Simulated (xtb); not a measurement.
# C2H6BClO (SMILES COCBCl) at GFN1-xTB

Aim: the vertical ionisation energy of C2H6BClO at GFN1-xTB, from 2 runs. 

Program for the calculation: xtb 6.7.1 later snapshot.

## Step 1: The structure to begin with

The species is C2H6BClO (11 atoms), meant as a singlet with charge 0. As SMILES, `COCBCl`. The shape is that of a GFN2-xTB optimisation. This is one conformer, not always the lowest.

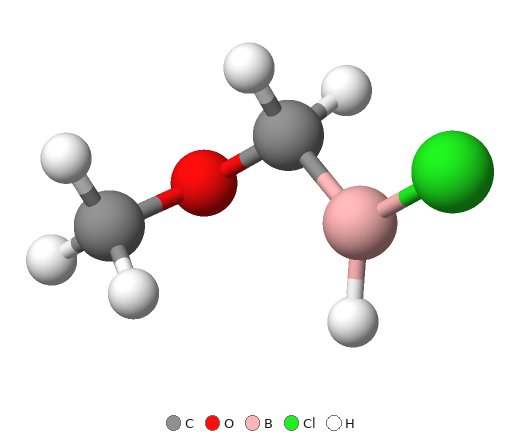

The structure, seen from a chosen angle (carbon grey, oxygen red, boron pink, chlorine green, hydrogen white).

## Step 2: The charge distribution at GFN1-xTB

The input, xcontrol:

```
$cube
   step=0.35
$write
   density=true
$end
```

The input, geom.xyz:

```xyz
11
start
C     -1.43736     0.24826    -0.66119
O     -0.50610    -0.80026    -0.67487
C      0.80064    -0.39868    -0.28158
B      0.99971    -0.06505     1.25968
Cl     2.48155     0.56122     1.77302
H     -1.14807     1.04449    -1.35992
H     -1.54168     0.68388     0.33901
H     -2.38776    -0.17857    -0.97426
H      1.13608     0.42723    -0.93315
H      1.43718    -1.25375    -0.54446
H      0.16582    -0.26877     2.05773
```

The run is started by

```bash
$ xtb geom.xyz --gfn 1 -I xcontrol --sp | tee run.log
```

The program printed:

```text
* xtb version 6.7.1
   ID    Z sym.   atoms
    1    6 C      1, 3
    2    8 O      2
    3    5 B      4
    4   17 Cl     5
    5    1 H      6-11

           -------------------------------------------------
          |                Calculation Setup                |
           -------------------------------------------------

          program call               : xtb geom.xyz --gfn 1 -I xcontrol --sp
          coordinate file            : geom.xyz
          omp threads                :                     1

           -------------------------------------------------
          |                 G F N 1 - x T B                 |
           -------------------------------------------------

      * Hamiltonian:
        H0-scaling (s, p, d)           1.850000    2.250000    2.000000
        zeta-weighting                 0.000000
      * Dispersion:
        s8                             2.400000
        a1                             0.630000
        a2                             5.000000
        s9                             0.000000
      * Repulsion:
        kExp                           1.500000
        rExp                           1.000000
      * Coulomb:
        alpha                          2.000000
        third order                    atomic
        anisotropic                    false
      * Halogen bond correction:
        rad-scale                      1.300000
        damping                        0.440000

          ...................................................
          :                      SETUP                      :
          :.................................................:
          :  # basis functions                  38          :
          :  # atomic orbitals                  37          :
          :  # shells                           23          :
          :  # electrons                        30          :
          :  # halogen bonds                     1          :
          :  max. iterations                   250          :
          :  Hamiltonian                  GFN1-xTB          :
          :  restarted?                      false          :
          :  GBSA solvation                  false          :
          :  PC potential                    false          :
          :  electronic temp.          300.0000000     K    :
          :  accuracy                    1.0000000          :
          :  -> integral cutoff          0.2500000E+02      :
          :  -> integral neglect         0.1000000E-07      :
          :  -> SCF convergence          0.1000000E-05 Eh   :
          :  -> wf. convergence          0.2000000E-04 e    :
          :  Broyden damping             0.4000000          :
          :  net charge                          0          :
          :  unpaired electrons                  0          :
          ...................................................

 iter      E             dE          RMSdq      gap      omega  full diag
   1    -17.9298164 -0.179298E+02  0.732E+00    5.01       0.0  T
   2    -17.9670032 -0.371867E-01  0.437E+00    4.53       1.0  T
   3    -17.9678004 -0.797236E-03  0.974E-01    3.86       1.0  T
   4    -17.9702392 -0.243879E-02  0.181E-01    4.21       1.0  T
   5    -17.9704132 -0.174013E-03  0.367E-02    4.15       1.0  T
   6    -17.9704191 -0.587766E-05  0.425E-03    4.14       7.1  T
   7    -17.9704192 -0.155564E-06  0.122E-03    4.14      24.7  T
   8    -17.9704192 -0.613620E-08  0.189E-04    4.14     159.4  T
   9    -17.9704192 -0.101839E-09  0.383E-05    4.14     786.9  T

   *** convergence criteria satisfied after 9 iterations ***

         #    Occupation            Energy/Eh            Energy/eV
      -------------------------------------------------------------
         1        2.0000           -0.9277518             -25.2454
       ...           ...                  ...                  ...
         9        2.0000           -0.5166184             -14.0579
        10        2.0000           -0.5109020             -13.9024
        11        2.0000           -0.5078728             -13.8199
        12        2.0000           -0.4949014             -13.4670
        13        2.0000           -0.4835290             -13.1575
        14        2.0000           -0.4635849             -12.6148
        15        2.0000           -0.4260579             -11.5936 (HOMO)
        16                         -0.2737421              -7.4489 (LUMO)
        17                         -0.1398537              -3.8056
        18                         -0.1288651              -3.5066
        19                         -0.1190855              -3.2405
        20                         -0.0830770              -2.2606
       ...                                ...                  ...
        37                          0.5048334              13.7372
      -------------------------------------------------------------
                  HL-Gap            0.1523158 Eh            4.1447 eV
             Fermi-level           -0.3499000 Eh           -9.5213 eV

 SCC (total)                   0 d,  0 h,  0 min,  0.012 sec
 SCC setup                      ...        0 min,  0.000 sec (  1.268%)
 Dispersion                     ...        0 min,  0.000 sec (  0.453%)
 classical contributions        ...        0 min,  0.000 sec (  0.146%)
 integral evaluation            ...        0 min,  0.003 sec ( 21.887%)
 iterations                     ...        0 min,  0.004 sec ( 30.531%)
 molecular gradient             ...        0 min,  0.005 sec ( 43.956%)
 printout                       ...        0 min,  0.000 sec (  1.633%)

         :::::::::::::::::::::::::::::::::::::::::::::::::::::
         ::                     SUMMARY                     ::
         :::::::::::::::::::::::::::::::::::::::::::::::::::::
         :: total energy             -17.831763290317 Eh    ::
         :: gradient norm              0.043592176323 Eh/a0 ::
         :: HOMO-LUMO gap              4.144723474647 eV    ::
         ::.................................................::
         :: SCC energy               -17.970419230402 Eh    ::
         :: -> electrostatic           0.042640175925 Eh    ::
         :: repulsion energy           0.142073159474 Eh    ::
         :: dispersion energy         -0.003417219389 Eh    ::
         :: halogen bond corr.         0.000000000000 Eh    ::
         :: add. restraining           0.000000000000 Eh    ::
         :: total charge               0.000000000000 e     ::
         :::::::::::::::::::::::::::::::::::::::::::::::::::::

           -------------------------------------------------
          |                Property Printout                |
           -------------------------------------------------

    * Orbital Energies and Occupations

         #    Occupation            Energy/Eh            Energy/eV
      -------------------------------------------------------------
         1        2.0000           -0.9277518             -25.2454
       ...           ...                  ...                  ...
         3        2.0000           -0.6797811             -18.4978
         4        2.0000           -0.6382147             -17.3667
         5        2.0000           -0.6052497             -16.4697
         6        2.0000           -0.5907191             -16.0743
         7        2.0000           -0.5839322             -15.8896
         8        2.0000           -0.5633098             -15.3284
         9        2.0000           -0.5166184             -14.0579
        10        2.0000           -0.5109020             -13.9024
        11        2.0000           -0.5078728             -13.8199
        12        2.0000           -0.4949014             -13.4670
        13        2.0000           -0.4835290             -13.1575
        14        2.0000           -0.4635849             -12.6148
        15        2.0000           -0.4260579             -11.5936 (HOMO)
        16                         -0.2737421              -7.4489 (LUMO)
        17                         -0.1398537              -3.8056
        18                         -0.1288651              -3.5066
        19                         -0.1190855              -3.2405
        20                         -0.0830770              -2.2606
        21                         -0.0777144              -2.1147
        22                         -0.0636735              -1.7326
        23                         -0.0603488              -1.6422
        24                         -0.0577363              -1.5711
        25                         -0.0546450              -1.4870
        26                         -0.0515045              -1.4015
       ...                                ...                  ...
        37                          0.5048334              13.7372
      -------------------------------------------------------------
                  HL-Gap            0.1523158 Eh            4.1447 eV
             Fermi-level           -0.3499000 Eh           -9.5213 eV

  Mulliken/CM5 charges         n(s)   n(p)   n(d)
     1      0.17239  0.05283   0.967  2.860  0.000
     2     -0.46166 -0.56348   1.686  4.776  0.000
     3      0.10681  0.08992   1.015  2.878  0.000
     4      0.27029  0.00058   1.013  1.717  0.000
     5     -0.14163 -0.06054   1.918  5.237 -0.013
     6      0.01097  0.06981   0.989  0.000  0.000
     7      0.00848  0.06905   0.992  0.000  0.000
     8      0.03441  0.09536   0.966  0.000  0.000
     9      0.02337  0.08950   0.977  0.000  0.000
    10      0.04936  0.11797   0.951  0.000  0.000
    11     -0.07278  0.03900   1.073  0.000  0.000

Wiberg/Mayer (AO) data.
largest (>0.10) Wiberg bond orders for each atom

 ---------------------------------------------------------------------------
     #   Z sym  total        # sym  WBO       # sym  WBO       # sym  WBO
 ---------------------------------------------------------------------------
     1   6      3.926 --     8      0.983     7      0.980     6      0.979
                             2      0.961
     2   8      2.012 --     1      0.961     3      0.943
     3   6      3.906 --     4      1.011     9      0.954    10      0.944
                             2      0.943
     4   5      3.251 --     5      1.209     3      1.011    11      0.958
     5  17      1.276 --     4      1.209
     6   1      1.011 --     1      0.979
     7   1      1.014 --     1      0.980
     8   1      1.017 --     1      0.983
     9   1      1.009 --     3      0.954
    10   1      1.016 --     3      0.944
    11   1      0.999 --     4      0.958
 ---------------------------------------------------------------------------

Topologies differ in total number of bonds
Writing topology from bond orders to xtbtopo.mol

 dipole moment from electron density (au)
     X       Y       Z
  -0.0735   0.5788  -0.0758  total (Debye):    1.495

 cube_pthr     :   0.050
 cube_step     :   0.350
 cube_boundoffset     :   3.000
 non-zero P (%):  21.997   nmat:     163
 Grid Boundaries (x y z) :
   7.6894498645518539        4.9738000399048037        6.8885461384152187
  -7.5122124513237027       -5.3692441287428769       -5.5698763513938294
 Total # of points       47520
 writing density.cub
 N    (numint) : 22.080
cpu  time for cube

           -------------------------------------------------
          | TOTAL ENERGY              -17.831763290317 Eh   |
          | GRADIENT NORM               0.043592176323 Eh/α |
          | HOMO-LUMO GAP               4.144723474647 eV   |
           -------------------------------------------------

------------------------------------------------------------------------
------------------------------------------------------------------------
 total:
 * wall-time:     0 d,  0 h,  0 min,  1.549 sec
 *  cpu-time:     0 d,  0 h,  0 min,  1.549 sec
 * ratio c/w:     1.000 speedup
 SCF:
 * wall-time:     0 d,  0 h,  0 min,  0.012 sec
 *  cpu-time:     0 d,  0 h,  0 min,  0.012 sec
 * ratio c/w:     0.997 speedup
```

Standard error:

```text
normal termination of xtb
```

Wall time 1.6 s (1 thread of Arm Neoverse N1, shared host).

Atomic charges (e):

| atom | Mulliken |
| --- | --- |
| C1 | +0.172 |
| O2 | -0.462 |
| C3 | +0.107 |
| B4 | +0.270 |
| Cl5 | -0.142 |
| H6 | +0.011 |
| H7 | +0.008 |
| H8 | +0.034 |
| H9 | +0.023 |
| H10 | +0.049 |
| H11 | -0.073 |

(Part 1 of 2 ends here.)
